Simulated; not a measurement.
## CdSe monolayer: modes against biaxial strain in the plane of the sheet

Wanted: the shifts of the zone-centre modes of CdSe monolayer with strain.

Main program and level: unnamed code; DFT PBEsol, scalar-relativistic, plane waves, PAW; PAW set soft_1.

## 1. The starting structure

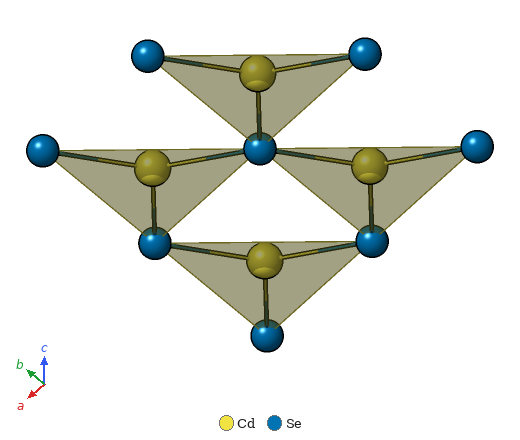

The cell as given, from a free direction (cadmium yellow, selenium blue). 2×2×1 cells are drawn. Some periodic images of atoms are drawn too.

The cell holds 2 atoms: 1 Cd and 1 Se. Its edges and angles: a = 4.450 Å, b = 4.450 Å, c = 24.400 Å, α = 90.0°, β = 90.0°, γ = 120.0°. Vacuum lies along c. The height across the vacuum is the one that the program set for its solve, not the one typed.

## 2. Relaxation

Harmonic phonons are second derivatives at a point where the forces vanish, and they are wanted at zero stress, so atoms and cell are relaxed first. The program lengthens the typed cell of 20.0 Å along the normal to 24.4 Å, as its cut-off of the electrostatics needs, and moves no atom.

input.yaml reads:

```yaml
crystal:
  lattice:
    - [4.45, 0.0, 0.0]
    - [-2.225, 3.85381, 0.0]
    - [0.0, 0.0, 20.0]
  atoms:
    - { symbol: Cd, position: [0.333333, 0.666667, 0.5075] }
    - { symbol: Se, position: [0.666667, 0.333333, 0.4925] }
  periodic: [true, true, false]
kpoints:
  mp_grid: { grid: [9, 9, 1] }
hamiltonian:
  xc: pbesol
  pseudopotentials: { kind: paw, paw: { folder: soft_1 }, xc_functional: pbe }
scf:
  occupations: { method: gaussian, width: 0.02 }
output:
  forces: true
  stress: true
  eigenvalues: true
  write_density: true
  write_potential: true
  elf: true
  volumetric_format: npy
relax:
  adjacent_minimum: "off"
  f_tol: 0.005
  max_steps: 80
  cell: { stress_2d_tol: 0.02 }
```

Launch:

```
> dft run input.yaml --threads 4 --pin off --max-ram 16384MiB --backend cpu --events-out ev --progress --plain --runs-dir out
```

Numbers of over 12 decimals in the logs are rounded to 6 here.

The log of the run:

```text
Warning: crystal.periodic: the lattice vector that does not repeat stood 0.000° off the slab's normal, 20.000 Å along it as the deck builds it. The run solves the slab on a vector along the normal, 24.400 Å long, with every atom where it was (on the deck's vector they left 19.70 Å outside them, and the widest stretch free of ions among them is 0.30 Å). A fractional position that the run reports is one of the run's ce [...]
Warning: the atoms were moved onto the symmetric positions of the space group found under crystal.symmetry.tolerance 1.0e-5 (fractional; no operation is sought that the atoms, as they stand in a round, miss by more than twice it, and no atom is moved by as much as it), and the run uses the moved positions. Before a round's move an operation carried an atom to 4.45e-6 Å from where it should land, the largest such dist [...]
crystal.periodic: the lattice vector that does not repeat stood 0.000° off the slab's normal, 20.000 Å along it as the deck builds it. The run solves the slab on a vector along the normal, 24.400 Å long, with every atom where it was (on the deck's vector they left 19.70 Å outside them, and the widest stretch free of ions among them is 0.30 Å). A fractional position that the run reports is one of the run's cell, which [...]
Engine: dft, aarch64-unknown-linux-gnu
Pseudopotentials: kind: paw
Pseudopotential: Cd, paw, valence charge 20, recommended cutoff 420 eV (normal), soft_1/Cd.paw
Pseudopotential: Se, paw, valence charge 16, recommended cutoff 420 eV (normal), soft_1/Se.paw
Functional definition: PBEsol
  exchange = pbesol_x
  correlation = pbesol_c
Crystal: 2 atoms, lattice volume = 418.447 Å³
Basis set: ecut = 420 eV, 8235 PW (Γ), exchange–correlation on 60×60×360 points (8 copies of the dense FFT grid, shifted against one another)
Bands: 22, of which v1, the nominal top of the filled ones, is band 18 counted from 1 (17 counted from 0)
Symmetry: 6 space group operations
Space group: P3m1 (ITA 156), of the structure as read, at distance tolerance 7.5e-5 Å
k-points: 12 of 81 (time reversal used)
Non-local potential: Cd, projectors of the file, l = 0: 3, l = 1: 2, l = 2: 2, l = 3: 1
Non-local potential: Se, projectors of the file, l = 0: 2, l = 1: 2, l = 2: 3, l = 3: 1
PAW form: soft (Blöchl's): semilocal exchange-correlation on the pseudo side does not see the compensation charge
PAW frozen core: Cd, regenerated for the run's functional, and the local potential with it (the file was generated under x = pbe(κ = 0.804, μ = 0.219515), c = pbe(β = 0.066725))
PAW frozen core: Se, regenerated for the run's functional, and the local potential with it (the file was generated under x = pbe(κ = 0.804, μ = 0.219515), c = pbe(β = 0.066725))
PAW one-centre angular grid: Cd, 590 points (default); XC on 64 Gauss nodes
PAW one-centre angular grid: Se, 590 points (default); XC on 64 Gauss nodes
Initial density: superposition of atomic densities (neutral atoms: chi_scale 0, normalization atom)
Initial wavefunctions: pseudopotential atomic-orbital guess
Functional: x = pbesol(κ = 0.804, μ = 0.123457), c = pbesol(β = 0.046)
SCF iter   1: F=—  HF=-13609.411735 eV  |F-HF|=—  |Δ(HF+E_count)|=         —  Δρ=1.35e-2  dr2=1.88e0  ethr=3.10e-3  ⟨swp⟩=12.7  Hψ=1791  notcnv=0
preconditioner: auto → Resta (q_TF=auto, 1.813 Å⁻¹)  ε∞=1.5  [insulator: Δε(μ)=1.706 eV  Ē_g=10.782 eV  σ=0.020 eV  W_gap=1.00  n_scr=56 (ndim 8)  ℏωp=7.7 eV  f_vac=0.815  D(μ)=0.00/eV (n_scr^D=0)  ε∞_Penn≈1.5  vacuum switching on, ρ_ref=8.4e-3 e/Å³]
SCF iter   2: F=—  HF=-13608.867150 eV  |F-HF|=—  |Δ(HF+E_count)|=   5.45e-1  Δρ=6.18e-3  dr2=1.81e-1  ethr=3.10e-3  ⟨swp⟩=4.2  Hψ=638  notcnv=0
SCF iter   3: F=—  HF=-13608.818063 eV  |F-HF|=—  |Δ(HF+E_count)|=   4.91e-2  Δρ=2.45e-3  dr2=3.33e-2  ethr=5.02e-4  ⟨swp⟩=4.0  Hψ=692  notcnv=0
SCF iter   4: F=—  HF=-13608.815207 eV  |F-HF|=—  |Δ(HF+E_count)|=   2.86e-3  Δρ=9.67e-4  dr2=7.53e-3  ethr=9.24e-5  ⟨swp⟩=4.0  Hψ=541  notcnv=0
SCF iter   5: F=—  HF=-13608.813718 eV  |F-HF|=—  |Δ(HF+E_count)|=   1.49e-3  Δρ=3.11e-4  dr2=3.11e-4  ethr=2.09e-5  ⟨swp⟩=3.9  Hψ=594  notcnv=0
SCF iter   6: F=—  HF=-13608.813827 eV  |F-HF|=—  |Δ(HF+E_count)|=   1.09e-4  Δρ=8.06e-5  dr2=2.23e-5  ethr=8.65e-7  ⟨swp⟩=2.4  Hψ=586  notcnv=0
SCF iter   7: F=—  HF=-13608.813831 eV  |F-HF|=—  |Δ(HF+E_count)|=   3.51e-6  Δρ=2.99e-5  dr2=3.27e-6  ethr=6.20e-8  ⟨swp⟩=2.9  Hψ=529  notcnv=0
SCF iter   8: F=—  HF=-13608.813834 eV  |F-HF|=—  |Δ(HF+E_count)|=   2.96e-6  Δρ=5.72e-6  dr2=8.45e-8  ethr=2.78e-10  ⟨swp⟩=17.2  Hψ=2855  notcnv=0
SCF iter   9: F=-13608.813834 eV  HF=-13608.813834 eV  |F-HF|=4.02e-9  |Δ(HF+E_count)|=   4.41e-8  Δρ=9.35e-7  dr2=3.66e-9  ethr=2.35e-10  ⟨swp⟩=14.2  Hψ=2123  notcnv=0
SCF 1 converged in 9 iterations: F = -13608.813834 eV  dr2 = 3.66e-9
  greatest PAW one-centre occupation: 1.000 electrons in one spin orbital (limit 2), on the Cd atom at site 0 (counted from 0), in its partial waves of l = 0
relax step   1: F+E_penalty+E_count = -13608.81383360 eV  Δ(F+E_penalty+E_count) = +0.000e0 eV  max|allowed force component| = 7.854e-2 eV/Å  Δτ_max = 0.0000 Å  P = -1.252 N/m  Ω = 418.447 Å³  fix = [c, alpha, beta]  reactions: c -0.000 N/m  (9 SCF iters, dr2 threshold 1.00e-7 eV, accepted)
Crystal: 2 atoms, lattice volume = 406.988 Å³
Basis set: ecut = 420 eV, 8031 PW (Γ), exchange–correlation on 60×60×360 points (8 copies of the dense FFT grid, shifted against one another)
Initial density: handed on by an earlier stage of this run
Initial wavefunctions: those handed on with the density
iter 1 solved again at ethr=4.98e-6 eV; its pass at ethr=3.10e-3 eV (dr2=1.79e-3 eV) is discarded
SCF iter   1: F=—  HF=-13608.840099 eV  |F-HF|=—  |Δ(HF+E_count)|=         —  Δρ=5.39e-4  dr2=1.84e-3  ethr=4.98e-6  ⟨swp⟩=3.3  Hψ=1863  notcnv=0
preconditioner: auto → Resta (q_TF=auto, 1.821 Å⁻¹)  ε∞=1.5  [insulator: Δε(μ)=1.218 eV  Ē_g=11.255 eV  σ=0.020 eV  W_gap=1.00  n_scr=44 (ndim 8)  ℏωp=7.8 eV  f_vac=0.821  D(μ)=0.00/eV (n_scr^D=0)  ε∞_Penn≈1.5  vacuum switching on, ρ_ref=9.2e-3 e/Å³]
SCF iter   2: F=—  HF=-13608.839595 eV  |F-HF|=—  |Δ(HF+E_count)|=   5.04e-4  Δρ=1.72e-4  dr2=9.89e-5  ethr=4.98e-6  ⟨swp⟩=2.0  Hψ=415  notcnv=0
SCF iter   3: F=—  HF=-13608.839561 eV  |F-HF|=—  |Δ(HF+E_count)|=   3.43e-5  Δρ=8.37e-5  dr2=2.64e-5  ethr=2.75e-7  ⟨swp⟩=3.1  Hψ=542  notcnv=0
SCF iter   4: F=—  HF=-13608.839563 eV  |F-HF|=—  |Δ(HF+E_count)|=   2.09e-6  Δρ=1.78e-5  dr2=2.08e-6  ethr=7.33e-8  ⟨swp⟩=2.5  Hψ=383  notcnv=0
SCF iter   5: F=—  HF=-13608.839563 eV  |F-HF|=—  |Δ(HF+E_count)|=   6.07e-7  Δρ=7.25e-6  dr2=6.79e-7  ethr=5.77e-9  ⟨swp⟩=3.0  Hψ=464  notcnv=0
SCF iter   6: F=-13608.839563 eV  HF=-13608.839563 eV  |F-HF|=4.14e-8  |Δ(HF+E_count)|=   2.66e-8  Δρ=2.76e-6  dr2=2.80e-8  ethr=5.56e-10  ⟨swp⟩=14.2  Hψ=2498  notcnv=0
SCF 2 converged in 6 iterations: F = -13608.839563 eV  dr2 = 2.80e-8
relax step   2: F+E_penalty+E_count = -13608.83956339 eV  Δ(F+E_penalty+E_count) = -2.573e-2 eV  max|allowed force component| = 1.440e-2 eV/Å  Δτ_max = 0.0133 Å  P = -0.377 N/m  Ω = 406.988 Å³  energy of the carried Pulay correction = +1.712e-4 eV  fix = [c, alpha, beta]  reactions: c -0.000 N/m  (6 SCF iters, dr2 threshold 2.00e-7 eV, accepted)
Crystal: 2 atoms, lattice volume = 402.125 Å³
Basis set: ecut = 420 eV, 7935 PW (Γ), exchange–correlation on 60×60×360 points (8 copies of the dense FFT grid, shifted against one another)
iter 1 solved again at ethr=1.06e-6 eV; its pass at ethr=3.10e-3 eV (dr2=3.82e-4 eV) is discarded
SCF iter   1: F=—  HF=-13608.841872 eV  |F-HF|=—  |Δ(HF+E_count)|=         —  Δρ=2.28e-4  dr2=3.22e-4  ethr=1.06e-6  ⟨swp⟩=3.2  Hψ=1828  notcnv=0
preconditioner: auto → Resta (q_TF=auto, 1.825 Å⁻¹)  ε∞=1.5  [insulator: Δε(μ)=1.243 eV  Ē_g=11.314 eV  σ=0.020 eV  W_gap=1.00  n_scr=44 (ndim 8)  ℏωp=7.9 eV  f_vac=0.822  D(μ)=0.00/eV (n_scr^D=0)  ε∞_Penn≈1.5  vacuum switching on, ρ_ref=9.3e-3 e/Å³]
SCF iter   2: F=—  HF=-13608.841787 eV  |F-HF|=—  |Δ(HF+E_count)|=   8.52e-5  Δρ=7.22e-5  dr2=2.55e-5  ethr=8.96e-7  ⟨swp⟩=2.1  Hψ=392  notcnv=0
SCF iter   3: F=—  HF=-13608.841790 eV  |F-HF|=—  |Δ(HF+E_count)|=   2.51e-6  Δρ=3.52e-5  dr2=6.45e-6  ethr=7.08e-8  ⟨swp⟩=2.8  Hψ=505  notcnv=0
SCF iter   4: F=—  HF=-13608.841790 eV  |F-HF|=—  |Δ(HF+E_count)|=   9.35e-8  Δρ=1.32e-5  dr2=1.67e-6  ethr=1.79e-8  ⟨swp⟩=2.4  Hψ=384  notcnv=0
SCF iter   5: F=-13608.841790 eV  HF=-13608.841789 eV  |F-HF|=8.45e-8  |Δ(HF+E_count)|=   1.22e-7  Δρ=3.28e-6  dr2=6.26e-8  ethr=5.56e-10  ⟨swp⟩=14.2  Hψ=2700  notcnv=0
SCF 3 converged in 5 iterations: F = -13608.841790 eV  dr2 = 6.26e-8
relax step   3: F+E_penalty+E_count = -13608.84178953 eV  Δ(F+E_penalty+E_count) = -2.226e-3 eV  max|allowed force component| = 1.034e-2 eV/Å  Δτ_max = 0.0017 Å  P = +0.038 N/m  Ω = 402.125 Å³  energy of the carried Pulay correction = +2.461e-4 eV  fix = [c, alpha, beta]  reactions: c +0.000 N/m  (5 SCF iters, dr2 threshold 2.00e-7 eV, accepted)
[...]
relax step   4: F+E_penalty+E_count = -13608.84190084 eV  Δ(F+E_penalty+E_count) = -1.113e-4 eV  max|allowed force component| = 4.999e-3 eV/Å  Δτ_max = 0.0200 Å  P = -0.003 N/m  Ω = 401.634 Å³  energy of the carried Pulay correction = +2.537e-4 eV  fix = [c, alpha, beta]  reactions: c -0.000 N/m  (7 SCF iters, dr2 threshold 6.68e-9 eV, accepted)
[...]
relax step   5: F+E_penalty+E_count = -13608.84192650 eV  Δ(F+E_penalty+E_count) = -2.566e-5 eV  max|allowed force component| = 7.149e-4 eV/Å  Δτ_max = 0.0075 Å  P = +0.001 N/m  Ω = 401.961 Å³  energy of the carried Pulay correction = +2.486e-4 eV  fix = [c, alpha, beta]  reactions: c +0.000 N/m  (9 SCF iters, accepted)
Initial wavefunctions: pseudopotential atomic-orbital guess (no wavefunctions were taken with the density)
iter 1 solved again at ethr=1.95e-7 eV; its pass at ethr=3.10e-3 eV (dr2=7.02e-5 eV) is discarded
SCF iter   1: F=—  HF=-13608.841653 eV  |F-HF|=—  |Δ(HF+E_count)|=         —  Δρ=1.88e-5  dr2=2.55e-7  ethr=1.95e-7  ⟨swp⟩=5.5  Hψ=2830  notcnv=0
preconditioner: auto → Resta (q_TF=auto, 1.825 Å⁻¹)  ε∞=1.5  [insulator: Δε(μ)=1.247 eV  Ē_g=11.300 eV  σ=0.020 eV  W_gap=1.00  n_scr=44 (ndim 8)  ℏωp=7.9 eV  f_vac=0.822  D(μ)=0.00/eV (n_scr^D=0)  ε∞_Penn≈1.5  vacuum switching on, ρ_ref=9.3e-3 e/Å³]
SCF iter   2: F=—  HF=-13608.841663 eV  |F-HF|=—  |Δ(HF+E_count)|=   9.93e-6  Δρ=8.77e-6  dr2=8.57e-8  ethr=7.09e-10  ⟨swp⟩=3.2  Hψ=580  notcnv=0
SCF iter   3: F=—  HF=-13608.841663 eV  |F-HF|=—  |Δ(HF+E_count)|=   5.27e-8  Δρ=3.10e-6  dr2=9.67e-9  ethr=2.38e-10  ⟨swp⟩=2.8  Hψ=405  notcnv=0
SCF iter   4: F=—  HF=-13608.841663 eV  |F-HF|=—  |Δ(HF+E_count)|=   3.93e-9  Δρ=4.58e-7  dr2=3.78e-10  ethr=2.69e-11  ⟨swp⟩=2.8  Hψ=543  notcnv=0
SCF iter   5: F=—  HF=-13608.841663 eV  |F-HF|=—  |Δ(HF+E_count)|=  2.36e-10  Δρ=1.60e-7  dr2=5.53e-11  ethr=1.05e-12  ⟨swp⟩=2.9  Hψ=487  notcnv=0
SCF iter   6: F=—  HF=-13608.841663 eV  |F-HF|=—  |Δ(HF+E_count)|=  2.00e-11  Δρ=4.54e-8  dr2=1.24e-11  ethr=1.00e-12  ⟨swp⟩=1.9  Hψ=288  notcnv=0
SCF iter   7: F=-13608.841663 eV  HF=-13608.841663 eV  |F-HF|=1.46e-11  |Δ(HF+E_count)|=  3.09e-11  Δρ=1.45e-8  dr2=5.82e-13  ethr=1.00e-12  ⟨swp⟩=10.8  Hψ=1526  notcnv=0
SCF 6 converged in 7 iterations: F = -13608.841663 eV  dr2 = 5.82e-13
relax step   6: F+E_penalty+E_count = -13608.84166263 eV  Δ(F+E_penalty+E_count) = +2.639e-4 eV  max|allowed force component| = 7.369e-4 eV/Å  Δτ_max = 0.0000 Å  P = +0.002 N/m  Ω = 401.961 Å³  fix = [c, alpha, beta]  reactions: c +0.000 N/m  stress off target by 1.83e-3 N/m on what of the cell is left free  SCF on the basis re-selected at this cell (its energy is not comparable with the rows above)  (7 SCF iters)
basis re-selected at this cell: Δ(F+E_penalty+E_count) = +2.639e-4 eV, ΔP = +0.000 N/m vs the last step (what re-selecting the basis moved, of the pressure what is left beyond the Pulay correction that the steps carried, after the strain that the cell walked since its last selection, with what the two solves' SCF thresholds leave and, on support functions, any second-order correction that the steps lacked; it is no m [...]
WARN: The output density's exchange-correlation potential varies sharply where the density is thin. Do not read a vacuum level from v_tot or v_xc, or from such a field of the output density. On a cell that repeats whose density bears no net charge and no dipole along the vacuum's axis use v_es (v_loc + v_h of the components); under efield.dipole_correction with no amplitude use v_es + v_field, which holds any externa [...]
SCF converged after 7 iterations
Free energy (F): -13608.841663 eV
Harris-Foulkes:  -13608.841663 eV  (|F-HF|=1.46e-11)
Internal energy: -13608.841663 eV  (E = F + TS)
E sigma→0 (E₀):  -13608.841663 eV
Fermi energy:    -5.078687 eV
--- Per-component energies (eV) ---
  E_band       = -1353.697174
  E_kinetic    = 551.137314
  E_local      = -45431.198258  (includes V_loc(G=0)·N_el)
  E_nonlocal   = -229.854225
  E_hartree    = 22393.535554
  E_xc         = -239.257449
  E_vxc        = -284.863127  (∫ρ·V_xc dr)
  E_paw        = -6115.987113  (= ΣΔE_a)
  E_vpaw       = -745.989973  (= ΣTr[D̂ρ^β])
  E_aug_tail   = -0.000042  (compensation charges beyond the density's cutoff)
  E_ewald      = 15461.432142
  E_core_change = 1.350413  (= ΣΔE_core)
  E_smearing   = -0.000000  (= −TS)
  E_closure    = 0.000000  (closes the sum)
  Σ components = -13608.841663   (vs F -13608.841663, Δ=0.00e0)
--- Forces (eV/Å), atoms counted from 1 ---
  atom   1  Cd     0.00000000    -0.00000000     0.00073691
  atom   2  Se    -0.00000000     0.00000000    -0.00073696
  max |Σ_I F_I| component: 5.66e-8 eV/Å
--- 2D stress c σ (N/m, compression-positive) ---
        0.001827       0.000000       0.000000
        0.000000       0.001827       0.000000
        0.000000       0.000000       0.000000
  P = ½ c Tr σ = 0.0018 N/m
--- Band table (eV; the first three rows and the last of 12) ---
  k-point 0: bands = [... 14 lower, -12.9371, -7.0167, -5.7023, -5.7023, -4.4553, -0.9211 (-0.9227°), -0.0636, 0.1966]
  k-point 1: bands = [... 14 lower, -12.9247, -6.9879, -6.4847, -5.8849, -3.6824, -0.8395 (-0.8407°), -0.0068, 0.2903]
  k-point 2: bands = [... 14 lower, -12.8924, -7.8144, -6.5945, -6.3016, -2.8167, -0.8227 (-0.8227°), 0.0858, 0.4684]
  k-point 11: bands = [... 14 lower, -12.6567, -9.3499, -8.1491, -5.8309, -1.6999, 0.0046, 1.0235, 1.6904]
  ° read free of the cell's end (the report's vacuum.weakly_bound_levels)
--- Relaxed structure (5 steps of the walk, 5 accepted, 1 SCFs on fresh bases) ---
  F+E_penalty+E_count = -13608.84166263 eV   max|allowed force component| = 7.369e-4 eV/Å   (the final SCF, on the basis selected at the relaxed cell)
  cell:  # Å, volume = 401.9607 Å³
    - [4.361457, 0.0, 0]
    - [-2.180728, 3.777132, 0]
    - [0, 0, 24.4]
  atoms:
    - { symbol: Cd, position: [0.333333, 0.666667, 0.415883] }
    - { symbol: Se, position: [0.666667, 0.333333, 0.403789] }
```

It took 23 s on 4 threads of Arm Neoverse V1, shared host; peak memory 0.71 GiB; 86 s of CPU time.

Step by step:

```
step  energy less that of the first step (eV)  largest force component (eV/Å)  volume (Å³)
   1                                   0.0000                          0.0785       418.45
   2                                  -0.0257                          0.0144       406.99
   3                                  -0.0280                          0.0103       402.13
   4                                  -0.0281                          0.0050       401.63
   5                                  -0.0281                          0.0007       401.96
  6*                                  -0.0278                          0.0007       401.96
```

Relaxation steps marked * repeat the geometry before them on a plane-wave basis chosen anew for their cell, so energy and pressure can jump there.

Forces are held to the 6 operations that the run works with; a distortion that breaks them can't arise in this run.

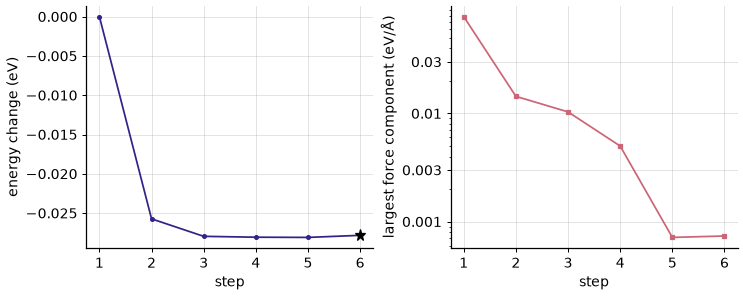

Energy and largest force along the relaxation. Stars mark steps on a basis chosen anew.

```
cell as run  before  after  change
      a (Å)   4.450  4.361  -2.0 %
      b (Å)   4.450  4.361  -2.0 %
```

Final coordinates:

```cif
data_structure
_symmetry_space_group_name_H-M 'P 1'
_symmetry_Int_Tables_number 1
_cell_length_a 4.3615
_cell_length_b 4.3615
_cell_length_c 24.4000
_cell_angle_alpha 90.000
_cell_angle_beta 90.000
_cell_angle_gamma 120.000
_cell_volume 401.96
loop_
_atom_site_label
_atom_site_type_symbol
_atom_site_fract_x
_atom_site_fract_y
_atom_site_fract_z
_atom_site_occupancy
Cd1 Cd 0.33333 0.66667 0.41588 1
Se2 Se 0.66667 0.33333 0.40379 1
```

This step gave:

```
gap on the k-mesh : 1.247 eV
area per atom     : 8.237 Å²
```

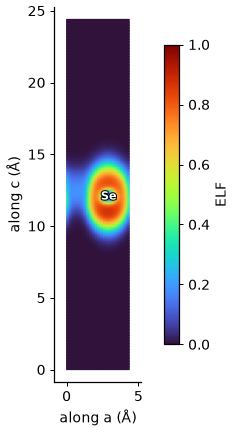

ELF in the ac plane at fractional y = 0.333, with atoms of Se within 0.2 Å of it. It is the smooth field of the valence electrons, not physical close to the nuclei.

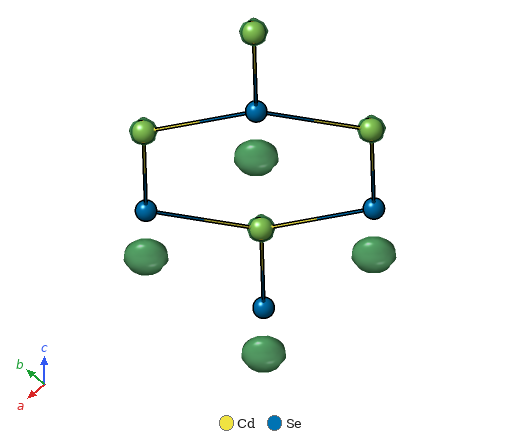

Surface of ELF = 0.85. 2×2×1 cells are drawn.

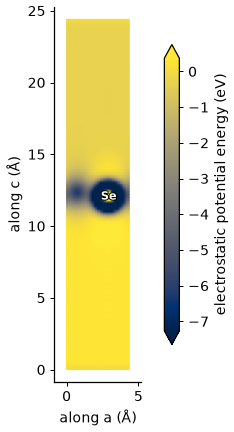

Electrostatic potential energy in the ac plane at fractional y = 0.333, with atoms of Se within 0.2 Å of it. With pseudopotentials it is smooth inside the atoms' cores, unlike the true potential.

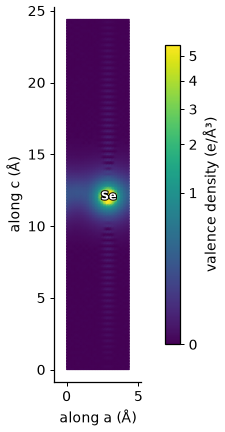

Valence density in the ac plane at fractional y = 0.333, with atoms of Se within 0.2 Å of it. It is the smooth field of the valence electrons, not physical close to the nuclei. The colour scale is stretched toward low values.

(Part 1 of 3 ends here.)

[Logs are printed without paths, hosts, clocks, repeated set-up lines and the standing remarks that a program may print on its own settings, such as how far it seeks lower states.]

[Hosts, paths, dates, database ids (printed as entryN), source tags and the programs' standing remarks are cut or masked in the printed files.]
